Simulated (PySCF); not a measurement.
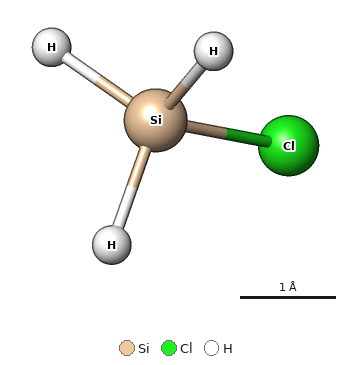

Fig. 1: The input geometry (ball-and-stick view, seen at a tilt).

## Geometry relaxation of SiH$_{3}$Cl

System: SiH$_{3}$Cl (chlorosilane), SMILES [SiH3]Cl.
Method: PBE0/pcSseg-2 tight geometry optimisation and Hessian, gas phase (PySCF 2.14.0).

### Output
```
step   0  E = -20443.7028846 eV  max force = 0.91995
step   1  E = -20443.7350287 eV  max force = 0.21610
step   2  E = -20443.7364151 eV  max force = 0.02152
step   3  E = -20443.7364274 eV  max force = 0.00855
step   4  E = -20443.7364295 eV  max force = 0.00024
step   5  E = -20443.7364295 eV  max force = 0.00024
step   6  E = -20443.7364295 eV  max force = 0.00005
harmonic wavenumbers (cm-1): 553.7 658.8 659.1 946.8 947.0 949.1 2251.0 2262.3 2262.3
```

### Trajectory as extended XYZ (Å, eV, eV/Å), 7 frames, from step=0 to step=6
```
5
Properties=species:S:1:pos:R:3:forces:R:3 step=0 energy=-20443.70288
Si   -0.1221   -0.0034   -0.0131   -0.3239  -0.0141   0.0070
Cl    1.8860    0.0845   -0.0303    0.9200   0.0406  -0.0098
H    -0.5466   -0.9232   -1.0622   -0.1899  -0.2568  -0.2914
H    -0.6387    1.3378   -0.2604   -0.2152   0.3696  -0.0719
H    -0.5443   -0.4843    1.2973   -0.1910  -0.1393   0.3661
5
Properties=species:S:1:pos:R:3:forces:R:3 step=1 energy=-20443.73503
Si   -0.1195   -0.0032   -0.0124    0.1512   0.0061  -0.0056
Cl    1.9421    0.0872   -0.0312   -0.2161  -0.0094   0.0027
H    -0.5657   -0.9331   -1.0732    0.0221  -0.0057  -0.0068
H    -0.6586    1.3513   -0.2639    0.0212   0.0110  -0.0006
H    -0.5637   -0.4908    1.3118    0.0217  -0.0019   0.0103
5
Properties=species:S:1:pos:R:3:forces:R:3 step=2 energy=-20443.73642
Si   -0.1206   -0.0033   -0.0127    0.0215   0.0011   0.0006
Cl    1.9308    0.0867   -0.0310   -0.0182  -0.0009   0.0001
H    -0.5616   -0.9345   -1.0749   -0.0012   0.0026   0.0029
H    -0.6546    1.3538   -0.2640   -0.0010  -0.0041   0.0004
H    -0.5596   -0.4911    1.3138   -0.0012   0.0012  -0.0039
5
Properties=species:S:1:pos:R:3:forces:R:3 step=3 energy=-20443.73643
Si   -0.1194   -0.0033   -0.0126   -0.0086  -0.0005  -0.0003
Cl    1.9306    0.0866   -0.0310    0.0034   0.0002   0.0001
H    -0.5619   -0.9341   -1.0744    0.0017  -0.0002  -0.0002
H    -0.6549    1.3531   -0.2639    0.0017   0.0005   0.0001
H    -0.5599   -0.4910    1.3132    0.0016   0.0001   0.0004
5
Properties=species:S:1:pos:R:3:forces:R:3 step=4 energy=-20443.73643
Si   -0.1198   -0.0033   -0.0126    0.0001   0.0000   0.0000
Cl    1.9305    0.0866   -0.0310    0.0002   0.0000   0.0001
H    -0.5617   -0.9342   -1.0745   -0.0001  -0.0001   0.0000
H    -0.6547    1.3533   -0.2639   -0.0001   0.0001  -0.0001
H    -0.5597   -0.4910    1.3134   -0.0001   0.0000   0.0001
5
Properties=species:S:1:pos:R:3:forces:R:3 step=5 energy=-20443.73643
Si   -0.1198   -0.0033   -0.0126    0.0001   0.0000   0.0000
Cl    1.9305    0.0866   -0.0310    0.0002   0.0000   0.0001
H    -0.5617   -0.9342   -1.0745   -0.0001  -0.0001   0.0000
H    -0.6547    1.3533   -0.2639   -0.0001   0.0001  -0.0001
H    -0.5597   -0.4910    1.3134   -0.0001   0.0000   0.0001
5
Properties=species:S:1:pos:R:3:forces:R:3 step=6 energy=-20443.73643
Si   -0.1198   -0.0033   -0.0126    0.0000   0.0000   0.0000
Cl    1.9305    0.0866   -0.0310    0.0000   0.0000   0.0001
H    -0.5617   -0.9342   -1.0745    0.0000   0.0000   0.0000
H    -0.6548    1.3533   -0.2639    0.0000   0.0000   0.0000
H    -0.5597   -0.4910    1.3134    0.0000   0.0000   0.0000
```

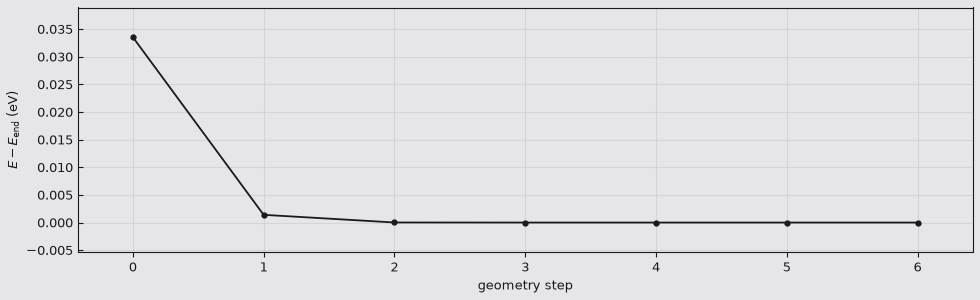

Fig. 2: Progress of the relaxation, step by step (steps are counted from 0).

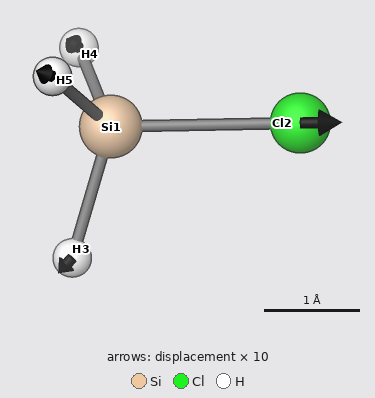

Fig. 3: The starting structure with the displacements as black arrows, magnified 10 times (ball-and-stick view, seen at a tilt). The two geometries are laid on each other by the best rigid fit. After 6 geometry steps the energy has fallen by 0.034 eV. The largest force component goes from 0.92 to under 0.0001 eV/Å. Cl2 moves most after the best rigid fit: 0.045 Å. By element the largest moves are Cl 0.045 Å, H 0.023 Å, Si 0.002 Å. Distances before and after: Si1–Cl2 2.010 → 2.052 Å, Si1–H3 1.458 → 1.480 Å. (Atoms are counted from 1 in the order of the input.)

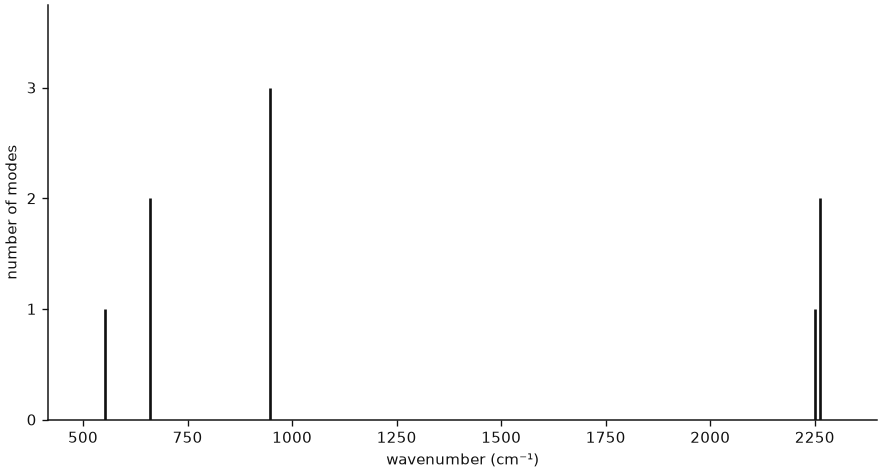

Fig. 4: Harmonic vibrational wavenumbers from the force constants; neighbouring modes closer than 8 cm⁻¹ are counted in one stick. 9 modes from 554 to 2262 cm⁻¹, none imaginary.

This output came from the following input.

### Input
```
{"job": {"xc": "PBE0", "basis": "pcSseg-2", "grid": 2, "temperatures": [100, 1000], "kind": "geom"}, "charge": 0, "multiplicity": 1}
Si    -0.122064    -0.003385    -0.013093
Cl     1.886037     0.084537    -0.030312
H     -0.546561    -0.923240    -1.062212
H     -0.638668     1.337792    -0.260412
H     -0.544255    -0.484294     1.297289
```

The first line tells a small driver script what to run in PySCF; the rest is the geometry in Å.

Launch command:
```bash
OMP_NUM_THREADS=1 python <driver script> task.json out
```

### Summary

```csv
quantity,value
outcome,converged
"wavenumbers, lowest and highest",554 and 2262 cm⁻¹
hardware,"1 CPU thread, shared host"
wall time,3.3 min
peak memory,0.63 GiB
```

Hardware: one thread of Arm Neoverse N1. The machine was shared with other jobs.
